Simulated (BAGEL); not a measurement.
# BCl3F− (SMILES F[B-](Cl)(Cl)Cl): B3LYP/6-31G(d) (density fitting with qzvpp-jkfit, spherical functions)

What is the energy change on altering one bond length of BCl3F− at B3LYP/6-31G* (density fitting with qzvpp-jkfit, spherical functions)? 

The results are computed with BAGEL 1.2.2.

2 further runs of the same task are left out: 1 that didn't finish, 1 set aside as unsound or not needed.

### Step 1. The structure to begin with

BCl3F−: 5 atoms, total charge -1, spin state singlet. SMILES: `F[B-](Cl)(Cl)Cl`. The coordinates come from a GFN2-xTB relaxation.

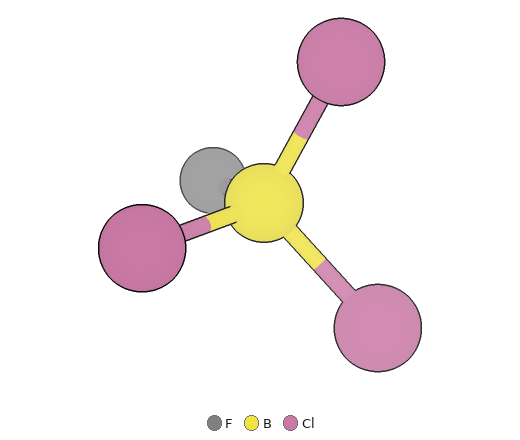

The structure, seen from a chosen angle (fluorine grey, boron yellow, chlorine pink).

### Step 2. The energy at B3LYP/6-31G(d) (density fitting with qzvpp-jkfit, spherical functions)

The input, job.json:

```json
{ "bagel" : [

{
  "title" : "molecule",
  "basis" : "6-31gs.json",
  "df_basis" : "qzvpp-jkfit",
  "angstrom" : true,
  "geometry" : [
    { "atom" : "F", "xyz" : [       0.869080,      -0.917170,       0.738550 ] },
    { "atom" : "B", "xyz" : [       0.058880,      -0.062460,       0.047650 ] },
    { "atom" : "Cl", "xyz" : [      -1.256120,       0.596740,       1.187520 ] },
    { "atom" : "Cl", "xyz" : [      -0.741290,      -0.969790,      -1.360090 ] },
    { "atom" : "Cl", "xyz" : [       1.069450,       1.352680,      -0.613630 ] }
  ]
},

{ "title" : "ks", "xc_func" : "b3lyp", "charge" : -1 },

{ "title" : "print", "file" : "orbitals.molden", "orbitals" : true }

]}
```

The basis set 6-31G* is read from a file made from the Basis Set Exchange's data (not shown).

Command:

```console
$ BAGEL_NUM_THREADS=1 BAGEL job.json > job.out
```

Standard output:

```text
* using 1 threads per process

  ===============================================================
  ===============================================================

  *** Geometry ***

  { "atom" : "F", "xyz" : [      1.642323,     -1.733200,      1.395657 ] },
  { "atom" : "B", "xyz" : [      0.111267,     -0.118032,      0.090045 ] },
  { "atom" : "Cl", "xyz" : [     -2.373723,      1.127675,      2.244088 ] },
  { "atom" : "Cl", "xyz" : [     -1.400835,     -1.832637,     -2.570198 ] },
  { "atom" : "Cl", "xyz" : [      2.020968,      2.556195,     -1.159593 ] },

  Number of auxiliary basis functions:      536

  Since a DF basis is specified, we compute 2- and 3-index integrals:
    o Being stored without compression. Storage requirement is 0.029 GB

  Number of basis functions:       82
  Number of electrons      :       65

    * METHOD: MOLECULE                             0.29

  *** Kohn-Sham DFT ***

    * Removing 9580 points whose weight is below 1.00e-10
    * Grid points: 64950

  === Nuclear Repulsion ===
   332.8466766716

       - DIIS with orbital gradients will be used.

  === KS iteration (b3lyp / 6-31gs.json) ===
      0      -1481.59543881          0.15808943           0.38
      1      -1473.72001037          0.14268718           0.39
      2      -1400.00823557          0.27678842           0.35
      3      -1491.23384505          0.13162167           0.34
      4      -1504.68215870          0.03737038           0.35
      5      -1504.78874300          0.04274587           0.36
      6      -1505.51878000          0.00365770           0.33
      7      -1505.53172413          0.00143863           0.34
      8      -1505.53405782          0.00008736           0.34
      9      -1505.53406592          0.00006974           0.34
     10      -1505.53406978          0.00000414           0.34
     11      -1505.53406979          0.00000141           0.34
     12      -1505.53406979          0.00000052           0.33
     13      -1505.53406979          0.00000010           0.33
     14      -1505.53406979          0.00000006           0.34
     15      -1505.53406979          0.00000003           0.34
     16      -1505.53406979          0.00000000           0.34
    * SCF iteration converged.

    * Permanent dipole moment:
           (   -0.051344,     0.060195,    -0.034764) a.u.

    * METHOD: KS                                   6.22

    * METHOD: PRINT                                0.01

  ===============================================================
```

It took 6.9 s on 1 thread of Intel Xeon Platinum 8488C (Sapphire Rapids), shared host; peak memory 0.32 GiB.

### Step 3. The distorted shape at the same level

The input, input.json:

```json
{ "bagel": [

{
  "title": "molecule",
  "basis": "6-31gs.json",
  "df_basis": "qzvpp-jkfit",
  "angstrom": true,
  "geometry": [
    { "atom": "F", "xyz": [       1.921094,      -1.444537,      -0.173358 ] },
    { "atom": "B", "xyz": [       1.110894,      -0.589827,      -0.864258 ] },
    { "atom": "Cl", "xyz": [      -1.256120,       0.596740,       1.187520 ] },
    { "atom": "Cl", "xyz": [       0.310724,      -1.497157,      -2.271998 ] },
    { "atom": "Cl", "xyz": [       2.121464,       0.825313,      -1.525538 ] }
  ]
},

{
  "title": "ks",
  "xc_func": "b3lyp",
  "charge": -1
},

{
  "title": "print",
  "file": "orbitals.molden",
  "orbitals": true
}

]}
```

The basis set 6-31G* is read from a file made from the Basis Set Exchange's data (not shown).

Command:

```console
$ BAGEL_NUM_THREADS=1 BAGEL input.json > input.out
```

Standard output:

```text
* using 1 threads per process

  ===============================================================
  ===============================================================

  *** Geometry ***

  { "atom" : "F", "xyz" : [      3.630342,     -2.729779,     -0.327599 ] },
  { "atom" : "B", "xyz" : [      2.099285,     -1.114611,     -1.633211 ] },
  { "atom" : "Cl", "xyz" : [     -2.373723,      1.127675,      2.244088 ] },
  { "atom" : "Cl", "xyz" : [      0.587183,     -2.829217,     -4.293454 ] },
  { "atom" : "Cl", "xyz" : [      4.008986,      1.559616,     -2.882849 ] },

  Number of auxiliary basis functions:      536

  Since a DF basis is specified, we compute 2- and 3-index integrals:
    o Being stored without compression. Storage requirement is 0.029 GB

  Number of basis functions:       82
  Number of electrons      :       65

    * METHOD: MOLECULE                             0.32

  *** Kohn-Sham DFT ***

    * Removing 8207 points whose weight is below 1.00e-10
    * Grid points: 66323

  === Nuclear Repulsion ===
   281.4598330667

       - DIIS with orbital gradients will be used.

  === KS iteration (b3lyp / 6-31gs.json) ===
      0      -1471.73114227          0.13785398           0.39
      1      -1383.14942134          0.07188660           0.52
      2      -1260.96091803          0.19168876           0.48
      3      -1470.63446712          0.12623204           0.36
      4      -1347.04007978          0.16356705           0.35
      5      -1398.01539643          0.15735656           0.36
      6      -1398.04895794          0.15705751           0.36
      7      -1381.84153188          0.09341247           0.35
      8      -1477.83924889          0.10143030           0.35
      9      -1480.05938548          0.09475321           0.35
     10      -1480.51273839          0.09711111           0.35
     11      -1480.59531264          0.09671715           0.35
     12      -1482.47007483          0.08323132           0.35
     13      -1383.30610917          0.11713886           0.35
     14      -1504.98448955          0.02534409           0.35
     15      -1496.25318301          0.06545667           0.35
     16      -1505.41760934          0.00590560           0.35
     17      -1505.44652814          0.00353367           0.35
     18      -1505.45769634          0.00091141           0.36
     19      -1505.45828379          0.00026091           0.35
     20      -1505.45831827          0.00010083           0.35
     21      -1505.45833254          0.00004867           0.35
     22      -1505.45833450          0.00000375           0.35
     23      -1505.45833451          0.00000260           0.34
     24      -1505.45833451          0.00000061           0.35
     25      -1505.45833451          0.00000012           0.35
     26      -1505.45833451          0.00000005           0.35
     27      -1505.45833451          0.00000004           0.35
     28      -1505.45833451          0.00000001           0.35
    * SCF iteration converged.

    * Permanent dipole moment:
           (   -2.003785,     0.951569,     1.925063) a.u.

    * METHOD: KS                                  10.85

    * METHOD: PRINT                                0.01

  ===============================================================
```

It took 12 s on 1 thread of Intel Xeon Platinum 8488C (Sapphire Rapids), shared host; peak memory 0.32 GiB.

### Step 4. Results

Level: B3LYP/6-31G* (density fitting with qzvpp-jkfit, spherical functions).

| quantity | value |
| --- | --- |
| first shape: total energy | -1505.53407 Eh |
| first shape: HOMO energy | -2.82 eV |
| first shape: LUMO energy | 6.73 eV |
| first shape: HOMO–LUMO gap (to an unbound level, set by the basis) | 9.55 eV |
| distorted shape: total energy | -1505.45833 Eh |
| distorted shape: HOMO energy | -1.64 eV |
| distorted shape: LUMO energy | 1.39 eV |
| distorted shape: HOMO–LUMO gap (to an unbound level, set by the basis) | 3.04 eV |
| energy change with the B2–Cl3 bond stretched from 1.861 to 3.350 Å | 2.061 eV |

In words: With the B2–Cl3 bond stretched from 1.861 to 3.350 Å the energy rises by 2.06 eV (199 kJ/mol). The first shape isn't relaxed at this level, so the change isn't measured from a minimum.
